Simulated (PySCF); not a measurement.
# C2H5F: electronic excitations at several levels of theory

How much do the electronic excitations of C2H5F (`CCF`) depend on the level of theory, and what does each level cost?

Programs: PySCF 2.14.0, with density-fitted response routines of our own. Each step states its level of theory. These are calculated values for one molecule in the gas phase, unless marked as measured. Atoms are numbered from 0 throughout.

## Step 1: Starting geometry

8 atoms, charge 0, multiplicity 1; geometry from: GFN2-xTB. The atoms were then displaced at random by about 0.01 Å, so the start is not that level's minimum.

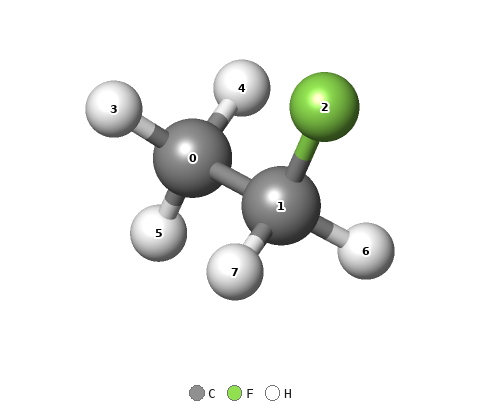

The starting geometry (carbon grey, fluorine green, hydrogen white), atoms numbered; sticks join atoms by distance.

## Step 2: Optimising the geometry at PBE0-D3(BJ)/def2-SVP

The job: settings as JSON, then the geometry in Å.

```
{"job": {"xc": "PBE0", "basis": "def2-SVP", "d3": "d3bj", "grid": 1, "shake": 0.01, "kind": "geom"}, "charge": 0, "multiplicity": 1}
C     -0.758390    -0.038260    -0.045780
C      0.730010    -0.066000     0.013460
F      1.213050     1.142970     0.440770
H     -1.156740     0.203920     0.929930
H     -1.101890     0.758750    -0.748900
H     -1.162240    -0.965620    -0.396050
H      1.188440    -0.245160    -0.968710
H      1.102900    -0.809750     0.722810
```

On the command line:

```sh
OMP_NUM_THREADS=1 python probes_run.py task.json out
```

This one command runs all jobs of the session in turn.

The program printed:

```text
step   0  E = -178.72957542  max force = 0.025927
step   1  E = -178.73137417  max force = 0.002336
step   2  E = -178.73141006  max force = 0.000276
step   3  E = -178.73141376  max force = 0.000320
optimisation converged
```

Wall time 4.3 s (1 thread of Arm Neoverse V2, shared host); peak memory 0.3 GiB.

Along the way:

```csv
step,energy from step 0 (eV),largest force component (eV/Å)
0,0.0000,1.3332
1,-0.0489,0.1201
2,-0.0499,0.0142
3,-0.0500,0.0165
```

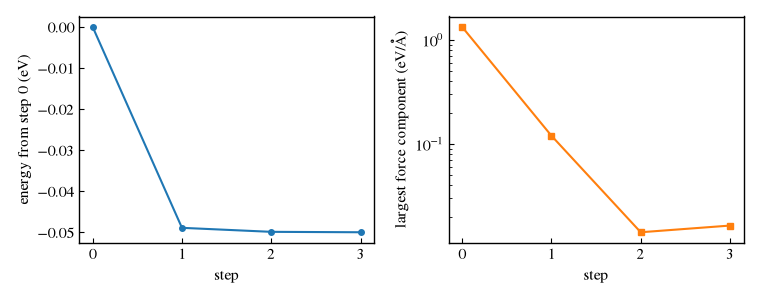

Energy and largest force along the relaxation.

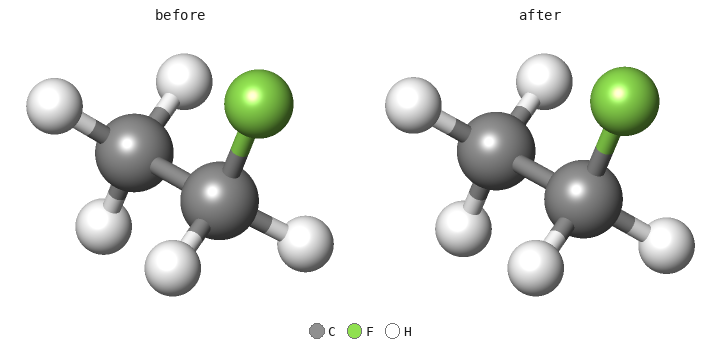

Before and after, at one scale.

Distances of close pairs at the start and the end, largest changes first:

```csv
bond,before (Å),after (Å),change (Å)
C0–H5,1.070,1.100,+0.030
C0–H3,1.081,1.100,+0.019
C0–H4,1.117,1.100,-0.017
C0–C1,1.490,1.506,+0.017
C1–H7,1.093,1.104,+0.011
C1–H6,1.099,1.104,+0.006
C1–F2,1.370,1.374,+0.004
```

The next job starts from the end point, and lists it.

```csv
at the end point,value
point group (found at 0.08 Å tolerance),Cs
"rotational constants (GHz, main isotopes)","36.539, 9.449, 8.298"
dipole moment (D),1.77
```

## Step 3: Ultraviolet spectrum: wB97X-D/def2-SVPD

The job: settings as JSON, then the geometry in Å.

```
{"job": {"kind": "uv", "xc": "wB97X-D", "basis": "def2-SVPD", "ip": true}, "charge": 0, "multiplicity": 1}
C     -0.760161    -0.027947    -0.019259
C      0.745424    -0.049286     0.025970
F      1.226834     1.173590     0.427646
H     -1.175747     0.193493     0.974904
H     -1.115288     0.742590    -0.719891
H     -1.150616    -1.002258    -0.348982
H      1.170202    -0.277542    -0.967598
H      1.111542    -0.814283     0.733363
```

Level: TDDFT wB97X-D/def2-SVPD, vertical, gas phase, core orbitals frozen in the response.

The program printed:

```text
coarse grid: 6360 points
cycle   1  E = -178.8232646788  dE =  1.201e-01  |g| = 4.428e-01  |ddm| = 2.957e+00
cycle   2  E = -178.8221069320  dE =  1.158e-03  |g| = 4.966e-01  |ddm| = 7.154e-01
cycle   3  E = -178.8600578553  dE = -3.795e-02  |g| = 3.436e-02  |ddm| = 3.325e-01
cycle   4  E = -178.8602603861  dE = -2.025e-04  |g| = 1.256e-02  |ddm| = 4.698e-02
cycle   5  E = -178.8602978855  dE = -3.750e-05  |g| = 2.757e-03  |ddm| = 1.872e-02
cycle   6  E = -178.8602998630  dE = -1.977e-06  |g| = 2.511e-04  |ddm| = 4.612e-03
final grid: 60880 points
cycle   7  E = -178.8858292829  dE = -5.496e-05  |g| = 5.241e-03  |ddm| = 6.536e-02
cycle   8  E = -178.8858293326  dE = -4.970e-08  |g| = 6.011e-03  |ddm| = 1.107e-02
cycle   9  E = -178.8858349491  dE = -5.616e-06  |g| = 3.293e-04  |ddm| = 3.697e-03
cycle  10  E = -178.8858349794  dE = -3.030e-08  |g| = 2.164e-04  |ddm| = 1.285e-03
cycle  11  E = -178.8858349907  dE = -1.127e-08  |g| = 1.582e-05  |ddm| = 3.098e-04
cycle  12  E = -178.8858349908  dE = -1.434e-10  |g| = 3.186e-06  |ddm| = 5.967e-05
converged SCF energy = -178.8858349908

Static polarisability (au): isotropic 28.579, principal 27.150 28.392 30.194

Singlet excitations
state   eV       nm        f      main configurations
  1   9.2377    134.2   0.00644   H->L 0.89
  2   9.6905    127.9   0.01075   H-1->L 0.87
  3  10.0821    123.0   0.02684   H->L+1 0.51, H->L+2 0.28
  4  10.4442    118.7   0.03321   H-1->L+1 0.48, H-1->L+2 0.31, H-1->L 0.10
  5  10.5099    118.0   0.09573   H->L+2 0.58, H->L+1 0.31
  6  10.8395    114.4   0.06162   H-2->L 0.46, H-1->L+2 0.23, H-1->L+1 0.19
  7  10.8980    113.8   0.03491   H->L+3 0.73, H-2->L 0.19
  8  10.9155    113.6   0.25673   H-1->L+2 0.31, H-2->L 0.26, H-1->L+1 0.19
  9  11.1570    111.1   0.02895   H-1->L+3 0.95
 10  11.2382    110.3   0.01575   H-3->L 0.78, H->L+4 0.09

Triplet excitations (Tamm-Dancoff, eV): 9.0627 9.4352 9.7267 10.0386
Vertical ionisation energy (delta-SCF) = 12.1581 eV
```

Wall time 14 s (1 thread of Arm Neoverse V2, shared host); peak memory 0.46 GiB.

Frontier orbitals and where they lie:

```csv
orbital,eV,atoms
HOMO−3,-13.24,"F2 33 %, C0 33 %, H3 13 %"
HOMO−2,-13.06,"C0 43 %, H5 22 %, H4 9 %"
HOMO−1,-11.68,"F2 44 %, C1 22 %, C0 21 %"
HOMO,-11.35,"F2 31 %, C1 25 %, H6 12 %"
LUMO,2.46,"C0 29 %, C1 26 %, H5 11 %"
LUMO+1,3.26,"C1 16 %, C0 15 %, H4 12 %"
LUMO+2,4.16,"F2 38 %, H6 17 %, H7 17 %"
```

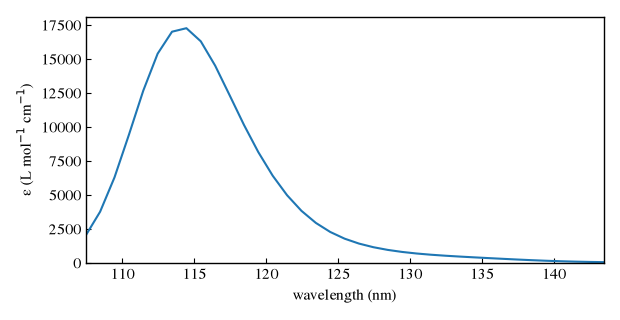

Absorption spectrum: each of the 10 states is a Gaussian band of 0.4 eV half-width at 1/e. Beyond the last state computed it falls off for lack of states.

Ground-state properties from the same run:

```csv
property,computed
dipole moment (D),1.93
polarisability (Å³),4.23
HOMO–LUMO gap (eV),13.81
−ε(HOMO) (eV),11.35
```

## Step 4: Excited states and response: LC-wPBE/def2-SVPD

Same as in step 3 but for these lines:

```diff
@@ -1,2 +1,2 @@
-{"job": {"kind": "uv", "xc": "wB97X-D", "basis": "def2-SVPD", "ip": true}, "charge": 0, "multiplicity": 1}
+{"job": {"kind": "uv", "xc": "LC-wPBE", "basis": "def2-SVPD", "ip": true}, "charge": 0, "multiplicity": 1}
 C     -0.760161    -0.027947    -0.019259
```

Method: TDDFT LC-wPBE/def2-SVPD, vertical, gas phase, core orbitals frozen in the response.

The program printed:

```text
coarse grid: 6360 points
cycle   1  E = -178.7684885005  dE =  1.574e-01  |g| = 4.622e-01  |ddm| = 2.879e+00
cycle   2  E = -178.7742739636  dE = -5.785e-03  |g| = 4.845e-01  |ddm| = 7.036e-01
cycle   3  E = -178.8101459357  dE = -3.587e-02  |g| = 3.649e-02  |ddm| = 3.217e-01
cycle   4  E = -178.8103998397  dE = -2.539e-04  |g| = 1.279e-02  |ddm| = 4.831e-02
cycle   5  E = -178.8104428671  dE = -4.303e-05  |g| = 3.073e-03  |ddm| = 1.908e-02
cycle   6  E = -178.8104453562  dE = -2.489e-06  |g| = 3.197e-04  |ddm| = 5.288e-03
final grid: 60880 points
cycle   7  E = -178.8422135887  dE = -1.580e-05  |g| = 8.763e-03  |ddm| = 3.313e-02
cycle   8  E = -178.8422113753  dE =  2.213e-06  |g| = 9.722e-03  |ddm| = 1.199e-02
cycle   9  E = -178.8422261103  dE = -1.473e-05  |g| = 2.875e-04  |ddm| = 5.509e-03
cycle  10  E = -178.8422261289  dE = -1.862e-08  |g| = 1.223e-04  |ddm| = 4.706e-04
cycle  11  E = -178.8422261327  dE = -3.778e-09  |g| = 1.089e-05  |ddm| = 1.689e-04
cycle  12  E = -178.8422261328  dE = -6.361e-11  |g| = 2.807e-06  |ddm| = 2.741e-05
converged SCF energy = -178.8422261328

Static polarisability (au): isotropic 28.066, principal 26.690 27.903 29.603

Singlet excitations
state   eV       nm        f      main configurations
  1   9.4504    131.2   0.00848   H->L 0.78, H->L+1 0.12
  2   9.9010    125.2   0.00901   H-1->L 0.72, H-1->L+1 0.12, H-1->L+3 0.08
  3  10.2639    120.8   0.00802   H->L+3 0.37, H->L+1 0.24, H->L 0.12
  4  10.6979    115.9   0.01448   H-1->L+3 0.36, H-1->L 0.21, H-1->L+1 0.21
  5  10.7676    115.1   0.12304   H->L+1 0.44, H->L+3 0.36
  6  11.1478    111.2   0.11017   H-2->L 0.52, H->L+2 0.24, H-1->L+1 0.10
  7  11.1509    111.2   0.13272   H->L+2 0.69, H-2->L 0.13
  8  11.2746    110.0   0.14151   H-1->L+1 0.43, H-1->L+3 0.28, H-2->L 0.18
  9  11.4284    108.5   0.02681   H-1->L+2 0.93
 10  11.6213    106.7   0.00435   H-3->L 0.64, H->L+4 0.10

Triplet excitations (Tamm-Dancoff, eV): 9.0633 9.5047 9.7031 10.0922
Vertical ionisation energy (delta-SCF) = 12.3580 eV
```

Run time: 20 s. Hardware: 1 thread of Arm Neoverse V2, shared host; peak memory 0.46 GiB.

Key values: HOMO -12.21 eV, LUMO 2.49 eV; lowest singlet 9.45 eV.

## Step 5: Excited states and response: PBE0/6-31G*

Same as in step 4 but for these lines:

```diff
@@ -1,2 +1,2 @@
-{"job": {"kind": "uv", "xc": "LC-wPBE", "basis": "def2-SVPD", "ip": true}, "charge": 0, "multiplicity": 1}
+{"job": {"kind": "uv", "xc": "PBE0", "basis": "6-31G*"}, "charge": 0, "multiplicity": 1}
 C     -0.760161    -0.027947    -0.019259
```

Method: TDDFT PBE0/6-31G*, vertical, gas phase, core orbitals frozen in the response.

The program printed:

```text
coarse grid: 6360 points
cycle   1  E = -178.8239671285  dE =  9.481e-02  |g| = 4.890e-01  |ddm| = 2.224e+00
cycle   2  E = -178.8013561977  dE =  2.261e-02  |g| = 6.347e-01  |ddm| = 8.535e-01
cycle   3  E = -178.8676741983  dE = -6.632e-02  |g| = 4.851e-02  |ddm| = 4.827e-01
cycle   4  E = -178.8681243985  dE = -4.502e-04  |g| = 1.856e-02  |ddm| = 4.779e-02
cycle   5  E = -178.8682065716  dE = -8.217e-05  |g| = 1.927e-03  |ddm| = 1.616e-02
cycle   6  E = -178.8682073297  dE = -7.581e-07  |g| = 5.017e-04  |ddm| = 1.672e-03
final grid: 60880 points
cycle   7  E = -178.8559346638  dE = -1.242e-05  |g| = 6.898e-03  |ddm| = 1.191e-02
cycle   8  E = -178.8559288107  dE =  5.853e-06  |g| = 9.027e-03  |ddm| = 1.162e-02
cycle   9  E = -178.8559455550  dE = -1.674e-05  |g| = 7.062e-04  |ddm| = 6.198e-03
cycle  10  E = -178.8559456497  dE = -9.476e-08  |g| = 1.009e-04  |ddm| = 6.308e-04
cycle  11  E = -178.8559456515  dE = -1.737e-09  |g| = 1.718e-05  |ddm| = 7.231e-05
cycle  12  E = -178.8559456515  dE = -5.542e-11  |g| = 7.493e-06  |ddm| = 1.790e-05
converged SCF energy = -178.8559456515

Static polarisability (au): isotropic 23.265, principal 22.878 22.909 24.008

Singlet excitations
state   eV       nm        f      main configurations
  1  10.5135    117.9   0.03045   H->L 0.84, H->L+1 0.14
  2  10.7601    115.2   0.01078   H-1->L 0.72, H-1->L+1 0.23
  3  10.9343    113.4   0.00143   H->L+1 0.75, H->L 0.15
  4  11.1442    111.3   0.00714   H-1->L+1 0.67, H-1->L 0.25
  5  11.9036    104.2   0.01140   H-1->L+2 0.91
  6  12.0126    103.2   0.13269   H->L+2 0.88
  7  12.1502    102.0   0.16945   H->L+3 0.85
  8  12.3038    100.8   0.16431   H-1->L+3 0.84
  9  12.4119     99.9   0.00153   H-3->L 0.68, H->L+4 0.18
 10  12.4866     99.3   0.08749   H-2->L 0.85, H-1->L+4 0.08

Triplet excitations (Tamm-Dancoff, eV): 9.8185 10.0772 10.2109 10.4527
```

It took 2.5 s on 1 thread of Arm Neoverse V2, shared host; peak memory 0.46 GiB.

Key values: HOMO -8.98 eV, LUMO 3.13 eV; lowest singlet 10.51 eV.

## Step 6: TDDFT and polarisability: PBE0/def2-SVP

Same as in step 5 but for these lines:

```diff
@@ -1,2 +1,2 @@
-{"job": {"kind": "uv", "xc": "PBE0", "basis": "6-31G*"}, "charge": 0, "multiplicity": 1}
+{"job": {"kind": "uv", "xc": "PBE0", "basis": "def2-SVP"}, "charge": 0, "multiplicity": 1}
 C     -0.760161    -0.027947    -0.019259
```

Level: TDDFT PBE0/def2-SVP, vertical, gas phase, core orbitals frozen in the response.

The program printed:

```text
coarse grid: 6360 points
cycle   1  E = -178.6643466732  dE =  7.827e-02  |g| = 4.687e-01  |ddm| = 2.513e+00
cycle   2  E = -178.6424527248  dE =  2.189e-02  |g| = 6.103e-01  |ddm| = 8.819e-01
cycle   3  E = -178.7041423039  dE = -6.169e-02  |g| = 4.551e-02  |ddm| = 5.011e-01
cycle   4  E = -178.7044999333  dE = -3.576e-04  |g| = 1.982e-02  |ddm| = 4.712e-02
cycle   5  E = -178.7045950949  dE = -9.516e-05  |g| = 2.251e-03  |ddm| = 1.816e-02
cycle   6  E = -178.7045961424  dE = -1.048e-06  |g| = 3.858e-04  |ddm| = 1.867e-03
final grid: 60880 points
cycle   7  E = -178.7285984493  dE = -1.319e-05  |g| = 6.158e-03  |ddm| = 1.481e-02
cycle   8  E = -178.7285940898  dE =  4.360e-06  |g| = 7.851e-03  |ddm| = 1.083e-02
cycle   9  E = -178.7286074241  dE = -1.333e-05  |g| = 6.705e-04  |ddm| = 5.869e-03
cycle  10  E = -178.7286075053  dE = -8.116e-08  |g| = 9.443e-05  |ddm| = 6.399e-04
cycle  11  E = -178.7286075068  dE = -1.542e-09  |g| = 1.430e-05  |ddm| = 6.900e-05
cycle  12  E = -178.7286075069  dE = -3.735e-11  |g| = 6.754e-06  |ddm| = 1.693e-05
converged SCF energy = -178.7286075069

Static polarisability (au): isotropic 23.688, principal 23.049 23.151 24.865

Singlet excitations
state   eV       nm        f      main configurations
  1   9.7112    127.7   0.01870   H->L 0.97
  2  10.1006    122.7   0.01415   H-1->L 0.96
  3  10.6241    116.7   0.05932   H->L+1 0.77, H->L+4 0.12
  4  10.8481    114.3   0.02896   H-1->L+1 0.76, H-1->L+4 0.10, H-1->L+3 0.08
  5  11.1406    111.3   0.20584   H->L+2 0.95
  6  11.1884    110.8   0.04311   H-1->L+2 0.96
  7  11.2760    110.0   0.12583   H->L+3 0.61, H->L+4 0.17, H->L+1 0.17
  8  11.5252    107.6   0.10661   H-2->L 0.59, H-1->L+3 0.28, H-1->L+1 0.08
  9  11.5484    107.4   0.09778   H-2->L 0.38, H-1->L+3 0.33, H-1->L+4 0.16
 10  11.6015    106.9   0.01110   H-3->L 0.82, H->L+4 0.12

Triplet excitations (Tamm-Dancoff, eV): 9.2085 9.6014 9.9525 10.1150
```

Run time: 3.1 s. Hardware: 1 thread of Arm Neoverse V2, shared host; peak memory 0.46 GiB.

This run: HOMO -9.13 eV, LUMO 2.05 eV; lowest singlet 9.71 eV.

## Step 7: Ultraviolet spectrum: PBE0/def2-TZVP

Same as in step 6 but for these lines:

```diff
@@ -1,2 +1,2 @@
-{"job": {"kind": "uv", "xc": "PBE0", "basis": "def2-SVP"}, "charge": 0, "multiplicity": 1}
+{"job": {"kind": "uv", "xc": "PBE0", "basis": "def2-TZVP"}, "charge": 0, "multiplicity": 1}
 C     -0.760161    -0.027947    -0.019259
```

With the program's defaults for keys left out, this is: TDDFT PBE0/def2-TZVP, vertical, gas phase, core orbitals frozen in the response.

The program printed:

```text
coarse grid: 6360 points
cycle   1  E = -178.9013736282  dE =  9.246e-02  |g| = 4.716e-01  |ddm| = 1.787e+00
cycle   2  E = -178.8733736720  dE =  2.800e-02  |g| = 6.601e-01  |ddm| = 7.663e-01
cycle   3  E = -178.9399721099  dE = -6.660e-02  |g| = 5.643e-02  |ddm| = 4.663e-01
cycle   4  E = -178.9404597215  dE = -4.876e-04  |g| = 2.504e-02  |ddm| = 4.035e-02
cycle   5  E = -178.9405957136  dE = -1.360e-04  |g| = 2.914e-03  |ddm| = 1.562e-02
cycle   6  E = -178.9405972822  dE = -1.569e-06  |g| = 2.760e-04  |ddm| = 2.264e-03
final grid: 60880 points
cycle   7  E = -178.9389530714  dE = -4.043e-05  |g| = 5.804e-03  |ddm| = 2.690e-02
cycle   8  E = -178.9389502206  dE =  2.851e-06  |g| = 6.947e-03  |ddm| = 7.254e-03
cycle   9  E = -178.9389607629  dE = -1.054e-05  |g| = 8.290e-04  |ddm| = 3.928e-03
cycle  10  E = -178.9389608518  dE = -8.886e-08  |g| = 2.549e-04  |ddm| = 6.664e-04
cycle  11  E = -178.9389608617  dE = -9.886e-09  |g| = 2.297e-05  |ddm| = 1.664e-04
cycle  12  E = -178.9389608618  dE = -9.862e-11  |g| = 5.498e-06  |ddm| = 2.103e-05
converged SCF energy = -178.9389608618

Static polarisability (au): isotropic 27.194, principal 26.108 26.884 28.591

Singlet excitations
state   eV       nm        f      main configurations
  1   9.2736    133.7   0.00871   H->L 0.97
  2   9.6841    128.0   0.01069   H-1->L 0.95
  3  10.0483    123.4   0.03294   H->L+1 0.68, H->L+3 0.28
  4  10.3378    119.9   0.03294   H-1->L+1 0.67, H-1->L+3 0.28
  5  10.5898    117.1   0.11844   H->L+3 0.70, H->L+1 0.28
  6  10.8186    114.6   0.02794   H->L+2 0.66, H-1->L+3 0.23, H-1->L+1 0.10
  7  10.9236    113.5   0.26338   H-1->L+3 0.45, H->L+2 0.32, H-1->L+1 0.19
  8  10.9746    113.0   0.02739   H-1->L+2 0.94
  9  11.0087    112.6   0.11018   H-2->L 0.95
 10  11.0925    111.8   0.00539   H->L+4 0.79, H-3->L 0.18

Triplet excitations (Tamm-Dancoff, eV): 8.8664 9.2844 9.4872 9.7800
```

It took 6.3 s on 1 thread of Arm Neoverse V2, shared host; peak memory 0.49 GiB.

This run: HOMO -9.29 eV, LUMO 1.42 eV; lowest singlet 9.27 eV.

## Step 8: Ultraviolet spectrum: PBE0/aug-cc-pVDZ

Same as in step 7 but for these lines:

```diff
@@ -1,2 +1,2 @@
-{"job": {"kind": "uv", "xc": "PBE0", "basis": "def2-TZVP"}, "charge": 0, "multiplicity": 1}
+{"job": {"kind": "uv", "xc": "PBE0", "basis": "aug-cc-pVDZ"}, "charge": 0, "multiplicity": 1}
 C     -0.760161    -0.027947    -0.019259
```

Method: TDDFT PBE0/aug-cc-pVDZ, vertical, gas phase, core orbitals frozen in the response.

The program printed:

```text
coarse grid: 6360 points
cycle   1  E = -178.8498106093  dE =  1.066e-01  |g| = 4.223e-01  |ddm| = 5.204e+00
cycle   2  E = -178.8264256339  dE =  2.338e-02  |g| = 5.825e-01  |ddm| = 1.189e+00
cycle   3  E = -178.8836909619  dE = -5.727e-02  |g| = 5.378e-02  |ddm| = 6.365e-01
cycle   4  E = -178.8841834605  dE = -4.925e-04  |g| = 1.990e-02  |ddm| = 1.048e-01
cycle   5  E = -178.8842753725  dE = -9.191e-05  |g| = 2.410e-03  |ddm| = 3.485e-02
cycle   6  E = -178.8842765564  dE = -1.184e-06  |g| = 2.082e-04  |ddm| = 3.786e-03
final grid: 60880 points
cycle   7  E = -178.8870772294  dE = -1.468e-05  |g| = 6.602e-03  |ddm| = 6.796e-02
cycle   8  E = -178.8870720719  dE =  5.158e-06  |g| = 8.470e-03  |ddm| = 2.497e-02
cycle   9  E = -178.8870875696  dE = -1.550e-05  |g| = 8.805e-04  |ddm| = 1.243e-02
cycle  10  E = -178.8870877059  dE = -1.363e-07  |g| = 1.428e-04  |ddm| = 1.219e-03
cycle  11  E = -178.8870877093  dE = -3.427e-09  |g| = 1.617e-05  |ddm| = 1.847e-04
cycle  12  E = -178.8870877093  dE = -5.434e-11  |g| = 4.733e-06  |ddm| = 3.456e-05
converged SCF energy = -178.8870877093

Static polarisability (au): isotropic 29.239, principal 27.563 29.069 31.085

Singlet excitations
state   eV       nm        f      main configurations
  1   8.1761    151.6   0.00314   H->L 0.96
  2   8.5795    144.5   0.01134   H-1->L 0.96
  3   8.8580    140.0   0.04580   H->L+1 0.94
  4   8.9852    138.0   0.04974   H->L+2 0.98
  5   9.0714    136.7   0.00688   H->L+3 0.84, H->L+5 0.11
  6   9.1887    134.9   0.05910   H-1->L+1 0.94
  7   9.3008    133.3   0.02162   H-1->L+2 0.98
  8   9.3938    132.0   0.02380   H-1->L+3 0.83, H-1->L+5 0.11
  9   9.7514    127.1   0.00026   H->L+5 0.83, H->L+3 0.12
 10   9.8699    125.6   0.06316   H-2->L 0.94

Triplet excitations (Tamm-Dancoff, eV): 7.9928 8.3675 8.6901 8.7531
```

Wall time 6 s (1 thread of Arm Neoverse V2, shared host); peak memory 0.48 GiB.

This run: HOMO -9.32 eV, LUMO 0.00 eV; lowest singlet 8.18 eV.

## Step 9: Excited states and response: PBE0/aug-cc-pVTZ

Same as in step 8 but for these lines:

```diff
@@ -1,2 +1,2 @@
-{"job": {"kind": "uv", "xc": "PBE0", "basis": "aug-cc-pVDZ"}, "charge": 0, "multiplicity": 1}
+{"job": {"kind": "uv", "xc": "PBE0", "basis": "aug-cc-pVTZ"}, "charge": 0, "multiplicity": 1}
 C     -0.760161    -0.027947    -0.019259
```

With the program's defaults for keys left out, this is: TDDFT PBE0/aug-cc-pVTZ, vertical, gas phase, core orbitals frozen in the response.

The program printed:

```text
coarse grid: 6360 points
cycle   1  E = -178.8994949091  dE =  9.107e-02  |g| = 4.679e-01  |ddm| = 5.342e+00
cycle   2  E = -178.8704584009  dE =  2.904e-02  |g| = 6.649e-01  |ddm| = 1.274e+00
cycle   3  E = -178.9374947209  dE = -6.704e-02  |g| = 5.844e-02  |ddm| = 6.682e-01
cycle   4  E = -178.9380117342  dE = -5.170e-04  |g| = 2.541e-02  |ddm| = 1.152e-01
cycle   5  E = -178.9381493223  dE = -1.376e-04  |g| = 3.047e-03  |ddm| = 4.104e-02
cycle   6  E = -178.9381510114  dE = -1.689e-06  |g| = 2.743e-04  |ddm| = 4.420e-03
final grid: 60880 points
cycle   7  E = -178.9351409148  dE = -5.533e-05  |g| = 6.699e-03  |ddm| = 2.862e-01
cycle   8  E = -178.9351360943  dE =  4.820e-06  |g| = 8.491e-03  |ddm| = 2.244e-02
cycle   9  E = -178.9351506526  dE = -1.456e-05  |g| = 9.656e-04  |ddm| = 1.174e-02
cycle  10  E = -178.9351507810  dE = -1.284e-07  |g| = 2.653e-04  |ddm| = 1.380e-03
cycle  11  E = -178.9351507923  dE = -1.131e-08  |g| = 2.579e-05  |ddm| = 3.242e-04
cycle  12  E = -178.9351507924  dE = -1.219e-10  |g| = 5.124e-06  |ddm| = 4.906e-05
converged SCF energy = -178.9351507924

Static polarisability (au): isotropic 29.492, principal 27.856 29.247 31.373

Singlet excitations
state   eV       nm        f      main configurations
  1   8.1799    151.6   0.00296   H->L 0.95
  2   8.5767    144.6   0.01095   H-1->L 0.95
  3   8.8323    140.4   0.04248   H->L+1 0.93
  4   8.9499    138.5   0.04347   H->L+2 0.97
  5   9.0304    137.3   0.00526   H->L+3 0.83, H->L+5 0.11
  6   9.1600    135.4   0.05659   H-1->L+1 0.94
  7   9.2668    133.8   0.01961   H-1->L+2 0.97
  8   9.3480    132.6   0.02066   H-1->L+3 0.83, H-1->L+5 0.10
  9   9.6994    127.8   0.00021   H->L+5 0.82, H->L+3 0.12
 10   9.8623    125.7   0.03887   H-2->L 0.67, H->L+4 0.29

Triplet excitations (Tamm-Dancoff, eV): 8.0008 8.3712 8.6762 8.7405
```

Run time: 18 s. Hardware: 1 thread of Arm Neoverse V2, shared host; peak memory 0.76 GiB.

Key values: HOMO -9.33 eV, LUMO -0.04 eV; lowest singlet 8.18 eV.

(Part 1 of 2 ends here.)
